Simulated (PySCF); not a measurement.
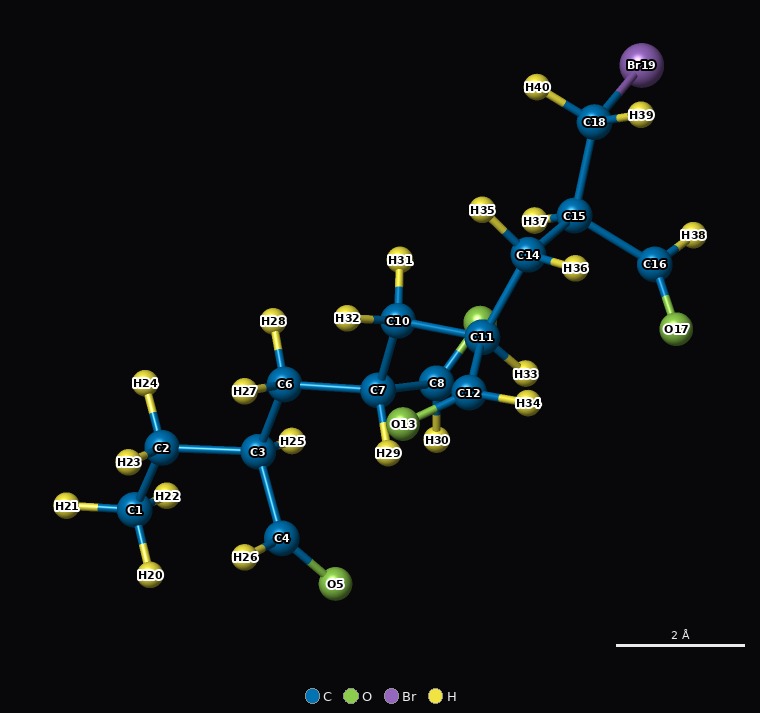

The structure as given in the input (ball-and-stick view, seen at a tilt; atoms are numbered from 1 in the order of the input).

NMR shielding calculation of C14H21BrO4

- system: C14H21BrO4
- method: GIAO WP04/6-31G* NMR shielding, non-relativistic, gas phase (PySCF 2.14.0)

The geometry comes from this level: GFN2-xTB. Figures and captions count atoms from 1; the log counts them from 0 in places.

## The input
```
{"job": {"xc": "WP04", "basis": "6-31G*", "kind": "nmr", "pop": false}, "charge": 0, "multiplicity": 1}
C     -5.502247    -1.077692     0.252869
C     -4.340120    -0.179254     0.659134
C     -2.989634    -0.769455     0.232818
C     -2.752970    -2.067854     0.959203
O     -2.480948    -3.113506     0.441125
C     -1.850358     0.202963     0.573559
C     -0.437651    -0.369763     0.345670
C     -0.278904    -0.804342    -1.091075
O      0.392819    -0.234259    -1.907691
C      0.623431     0.671985     0.709040
C      2.018593     0.047850     0.823307
C      2.262968    -0.474480     2.217179
O      1.459871    -0.479206     3.106615
C      3.135803     1.017503     0.409626
C      3.255666     1.112932    -1.117564
C      3.926929    -0.118072    -1.685788
O      4.225501    -1.090398    -1.052887
C      4.014260     2.374361    -1.515207
Br     4.028612     2.656532    -3.446514
H     -5.412464    -2.056829     0.718174
H     -6.447263    -0.636074     0.559096
H     -5.521627    -1.214467    -0.825826
H     -4.345826    -0.039009     1.742538
H     -4.457518     0.802178     0.195318
H     -3.006006    -0.964281    -0.843386
H     -2.840505    -1.977132     2.060319
H     -1.930477     0.483486     1.626519
H     -1.967986     1.108745    -0.025668
H     -0.320322    -1.256849     0.977559
H     -0.841855    -1.716094    -1.354200
H      0.616520     1.451771    -0.053811
H      0.369977     1.128127     1.667969
H      2.097052    -0.832862     0.174692
H      3.280981    -0.884034     2.357728
H      2.931950     2.001294     0.837435
H      4.089460     0.663960     0.809385
H      2.256213     1.137052    -1.573035
H      4.122264    -0.055627    -2.771092
H      5.056569     2.330120    -1.199131
H      3.542579     3.260376    -1.091276
```

The first line tells a small driver script what to run in PySCF; the rest is the geometry in Å.

Command:
```bash
OMP_NUM_THREADS=1 python <driver script> task.json out
```

## What the program printed
```
coarse grid: 152488 points
cycle   1  E = -3452.3142756795  dE =  1.616e+00  |g| = 1.999e+00  |ddm| = 6.140e+00
cycle   2  E = -3449.1424525862  dE =  3.172e+00  |g| = 4.307e+00  |ddm| = 6.015e+00
cycle   3  E = -3453.0536832849  dE = -3.911e+00  |g| = 5.340e-01  |ddm| = 4.929e+00
cycle   4  E = -3453.1160824782  dE = -6.240e-02  |g| = 2.019e-01  |ddm| = 7.505e-01
cycle   5  E = -3453.1250567623  dE = -8.974e-03  |g| = 7.376e-02  |ddm| = 2.446e-01
cycle   6  E = -3453.1260584647  dE = -1.002e-03  |g| = 2.943e-02  |ddm| = 7.764e-02
cycle   7  E = -3453.1262149716  dE = -1.565e-04  |g| = 9.345e-03  |ddm| = 2.645e-02
cycle   8  E = -3453.1262323160  dE = -1.734e-05  |g| = 2.439e-03  |ddm| = 1.003e-02
cycle   9  E = -3453.1262334323  dE = -1.116e-06  |g| = 9.820e-04  |ddm| = 2.622e-03
final grid: 327632 points
cycle  10  E = -3453.1263059247  dE =  1.338e-07  |g| = 1.996e-03  |ddm| = 6.068e-03
cycle  11  E = -3453.1263026749  dE =  3.250e-06  |g| = 4.406e-03  |ddm| = 5.345e-03
cycle  12  E = -3453.1263067772  dE = -4.102e-06  |g| = 3.918e-04  |ddm| = 3.643e-03
cycle  13  E = -3453.1263068139  dE = -3.671e-08  |g| = 3.824e-05  |ddm| = 3.872e-04
cycle  14  E = -3453.1263068142  dE = -2.847e-10  |g| = 1.327e-05  |ddm| = 4.892e-05
```

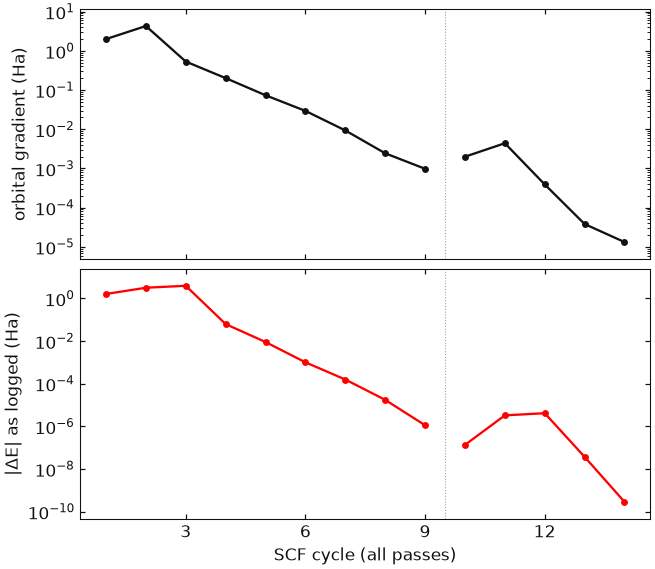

Convergence of the self-consistent field: orbital gradient and size of the energy change against the SCF cycle. The dotted line marks the change from a coarse to the final integration grid. The first 9 cycles use a coarse grid, the final grid takes over at cycle 10, and the field converges after 14 cycles in all.

```
converged SCF energy = -3453.1263068142

GIAO shielding tensors (ppm)
atom      isotropic    diamagn.    paramagn.     s11        s22        s33       span
  0 C      170.719     241.959     -71.240    161.130    167.090    183.938     22.808
  1 C      157.423     246.846     -89.423    145.115    154.969    172.184     27.070
  2 C      134.700     252.701    -118.001    116.619    136.830    150.651     34.032
  3 C       -5.170     255.957    -261.127    -94.116    -16.117     94.723    188.840
  4 O     -263.520     401.729    -665.249   -781.880   -367.267    358.587   1140.467
  5 C      149.122     255.502    -106.380    126.972    146.466    173.926     46.954
  6 C      136.540     259.570    -123.031    117.048    138.709    153.863     36.814
  7 C       -7.827     260.536    -268.363    -94.111    -35.572    106.201    200.311
  8 O     -252.445     407.070    -659.515   -799.967   -346.823    389.454   1189.420
  9 C      156.310     258.990    -102.680    138.799    151.925    178.205     39.405
 10 C      135.522     258.681    -123.160    115.494    137.579    153.492     37.999
 11 C       -2.771     253.000    -255.771    -87.710    -15.002     94.398    182.108
 12 O     -238.883     406.464    -645.347   -749.739   -345.013    378.102   1127.842
 13 C      154.957     249.556     -94.599    146.208    151.632    167.031     20.823
 14 C      137.112     258.518    -121.406    119.043    144.699    147.594     28.552
 15 C       -3.737     249.070    -252.807    -84.603    -30.002    103.393    187.997
 16 O     -246.815     404.571    -651.386   -786.472   -349.262    395.289   1181.761
 17 C      141.134     245.100    -103.965    106.522    141.755    175.126     68.603
 18 Br    2315.895    3123.304    -807.409   1846.243   2099.083   3002.358   1156.115
 19 H       31.801      25.223       6.578     27.539     31.207     36.658      9.119
 20 H       31.622      23.904       7.718     27.305     29.190     38.370     11.065
 21 H       31.756      27.189       4.568     27.788     30.426     37.055      9.268
 22 H       30.888      31.600      -0.713     26.309     31.967     34.388      8.079
 23 H       31.153      31.927      -0.774     26.402     32.118     34.940      8.538
 24 H       30.185      37.549      -7.365     26.607     31.739     32.208      5.602
 25 H       23.046      31.422      -8.376     18.844     24.207     26.087      7.242
 26 H       30.581      38.588      -8.006     25.270     32.301     34.173      8.903
 27 H       31.163      38.523      -7.360     26.316     33.209     33.965      7.649
 28 H       30.324      42.319     -11.995     25.049     30.987     34.937      9.888
 29 H       22.820      36.021     -13.201     19.301     22.894     26.266      6.964
 30 H       31.125      42.026     -10.901     26.581     31.422     35.371      8.790
 31 H       30.902      39.817      -8.915     27.290     31.168     34.247      6.957
 32 H       30.623      41.992     -11.370     26.610     31.501     33.756      7.146
 33 H       23.144      28.159      -5.015     20.498     21.463     27.471      6.973
 34 H       32.039      34.763      -2.724     27.616     33.274     35.227      7.611
 35 H       30.525      32.244      -1.720     27.142     29.380     35.052      7.910
 36 H       28.655      38.830     -10.175     21.192     29.359     35.414     14.222
 37 H       22.626      26.015      -3.390     19.038     21.838     27.001      7.963
 38 H       29.463      24.227       5.236     22.406     30.512     35.472     13.066
 39 H       29.246      29.295      -0.049     22.404     29.917     35.416     13.012
```

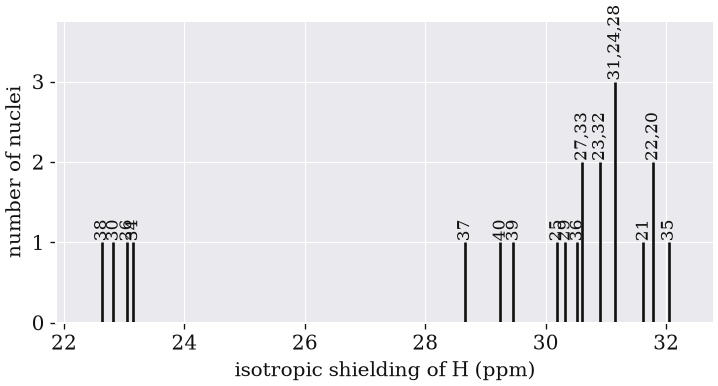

Isotropic shieldings of the hydrogen nuclei in this fixed geometry, labelled by atom number; shielding grows to the right, so chemical shift grows to the left. The least shielded is H38 (22.6 ppm), the most shielded H35 (32.0 ppm).

## Key numbers

| quantity | value |
| --- | --- |
| outcome | converged |
| total energy | −3453.126307 hartree |
| HOMO | −8.38 eV |
| LUMO | −3.14 eV |
| dipole moment | 4.39 D |
| isotropic shielding, C | −7.8 to 170.7 ppm |
| isotropic shielding, O | −263.5 to −238.9 ppm |
| isotropic shielding, Br | 2315.9 ppm |
| isotropic shielding, H | 22.6 to 32.0 ppm |
| hardware | 1 CPU thread, shared host |
| wall time | 2.9 min |
| peak memory | 2.3 GiB |

## Notes

Spin–orbit coupling is left out, which matters for the heavy atoms.

Hardware: one thread of Intel Xeon 6975P-C. The machine was shared with other jobs.
